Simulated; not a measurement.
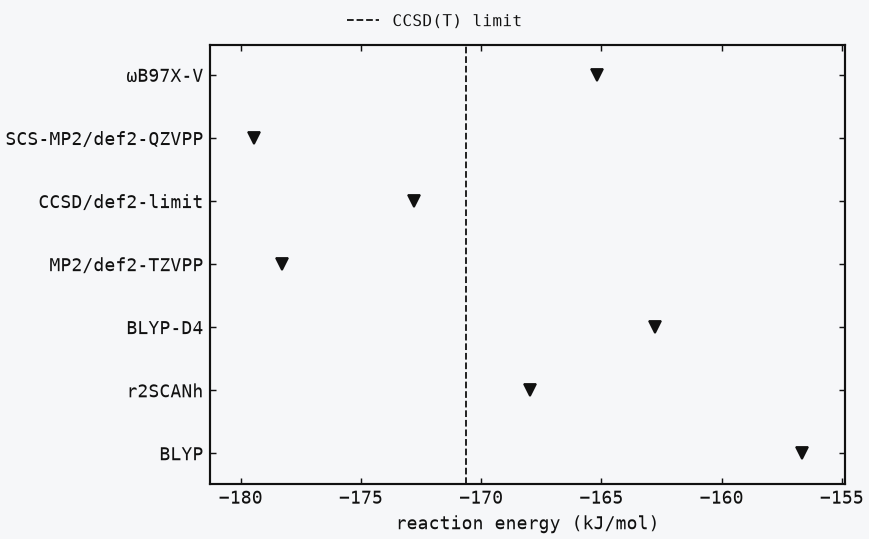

Electronic reaction energy of BSiH₃F₂ (B[SiH](F)F) + SiH₄O (O[SiH3]) → Si₂H₄OF₂ (F[SiH](F)O[SiH3]) + BH₃ (B) (SMILES in brackets) at several levels (functionals in def2-TZVPP unless a basis is named), isolated molecules at PBE0-D4 triple-zeta geometries, minima by their frequencies, no zero-point or thermal terms. The line is frozen-core CCSD(T) at the basis limit (MP2 extrapolated from triple and quadruple zeta, plus CCSD(T) less MP2 in a smaller set). No dispersion term is added to r2SCANh and BLYP. The distance of SCS-MP2/def2-QZVPP and MP2/def2-TZVPP to the limit includes basis error.

Q: What range do the values span, the line included?

A: From −179.5 kJ/mol (SCS-MP2/def2-QZVPP) to −156.7 kJ/mol (BLYP).

Q: Give the values.

A:
```
             level  kJ/mol  less CCSD(T) limit
           ωB97X-V  −165.2                 5.5
SCS-MP2/def2-QZVPP  −179.5                −8.8
   CCSD/def2-limit  −172.8                −2.2
    MP2/def2-TZVPP  −178.3                −7.7
           BLYP-D4  −162.8                 7.9
           r2SCANh  −168.0                 2.7
              BLYP  −156.7                14.0
     CCSD(T) limit  −170.6                 0.0
```

Known limits of this run: one conformer of each flexible molecule.
